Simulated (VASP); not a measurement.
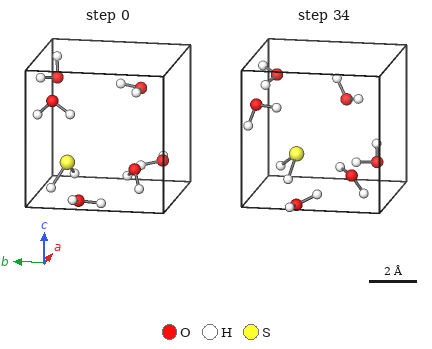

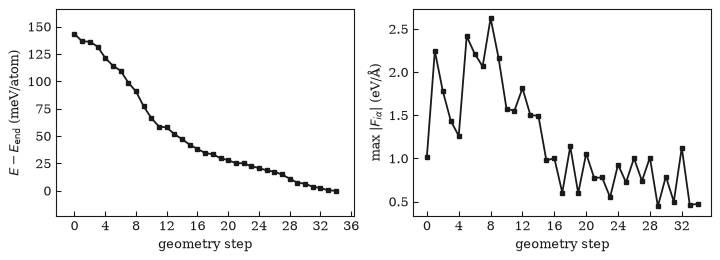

First and last geometry of a relaxation of an amorphous cell of composition H₁₄SO₆, with the history of the run. Style: ball-and-stick. Shown: the cell of the calculation, from a free direction.

The run lets the atoms move in a fixed cell.

The calculation used Kohn-Sham DFT of a periodic cell, PBE, VASP PAW PBE potentials, recommended (VASP 6.6.1).

Input
```
PREC     = Accurate       # precision mode
ENCUT    = 520            # plane-wave cutoff, eV
EDIFF    = 1E-6           # SCF threshold, eV
ISMEAR   = -1             # smearing method
SIGMA    = 0.02           # smearing width, eV
LREAL    = Auto         
LASPH    = T              # aspherical terms in the spheres
NELM     = 60             # most SCF steps
ALGO     = Normal         # electronic algorithm
ISIF     = 2              # what is computed and relaxed
LWAVE    = F              # write WAVECAR
LCHARG   = F              # write CHGCAR
GGA      = PE             # functional
IBRION   = 2              # ionic algorithm
NSW      = 35             # ionic steps
EDIFFG   = -0.3           # ionic threshold
```

Launched with:
```bash
cat potpaw_PBE.64/O/POTCAR potpaw_PBE.64/H/POTCAR potpaw_PBE.64/S/POTCAR > POTCAR
mpirun -np 1 vasp_gam > vasp.out
```

Question: What do the curves and the structures tell?

Answer: The relaxation stopped without meeting its thresholds, so the last structure isn't shown to be converged. Over 34 geometry steps the energy falls by 143 meV per atom. Largest force component: 1 eV/Å at the start, 0.47 eV/Å at the end. The atom that moves furthest is an H atom (1.02 Å along [0 −2 1]). By element the largest moves are H 1.02 Å, O 0.69 Å, S 0.68 Å. The cell stays as it was. Some distances before and after: H–S 1.339 → 1.366 Å, H–O 0.969 → 0.987 Å. Bond angles that change, for instance: H–O–H 104.0° → 111.8°, H–O–H 104.0° → 108.9°, H–O–H 104.0° → 107.7°.

| step | E − E(0), meV/atom | largest force component, eV/Å |
| --- | --- | --- |
| 0 | 0.00 | 1.0173 |
| 1 | -6.87 | 2.2455 |
| 2 | -7.16 | 1.7810 |
| 3 | -11.62 | 1.4368 |
| 4 | -21.98 | 1.2612 |
| 5 | -29.08 | 2.4153 |
| 6 | -33.68 | 2.2146 |
| 7 | -44.56 | 2.0656 |
| 8 | -52.61 | 2.6256 |
| 9 | -66.21 | 2.1651 |
| 10 | -77.01 | 1.5737 |
| 11 | -84.76 | 1.5551 |
| 13 | -91.69 | 1.5015 |
| 14 | -96.30 | 1.4952 |
| 15 | -101.39 | 0.9771 |
| 16 | -105.24 | 1.0032 |
| 18 | -110.11 | 1.1390 |
| 19 | -113.65 | 0.5975 |
| 20 | -115.47 | 1.0566 |
| 21 | -118.25 | 0.7747 |
| 23 | -121.04 | 0.5503 |
| 24 | -122.68 | 0.9293 |
| 25 | -124.80 | 0.7230 |
| 26 | -126.02 | 1.0029 |
| 28 | -132.39 | 1.0100 |
| 29 | -136.15 | 0.4445 |
| 30 | -136.90 | 0.7901 |
| 31 | -139.86 | 0.4997 |
| 33 | -143.11 | 0.4625 |
| 34 | -143.43 | 0.4738 |

Limits of the set-up: the periodic images lie only 6.0 Å apart, so the values are limited by the cell's size.

The PBE relaxation behind this (21 atoms in its input) lasted 11 min of wall time on one MPI rank of Intel Xeon Platinum 8488C (Sapphire Rapids). The host was shared with other jobs, which can slow a run.
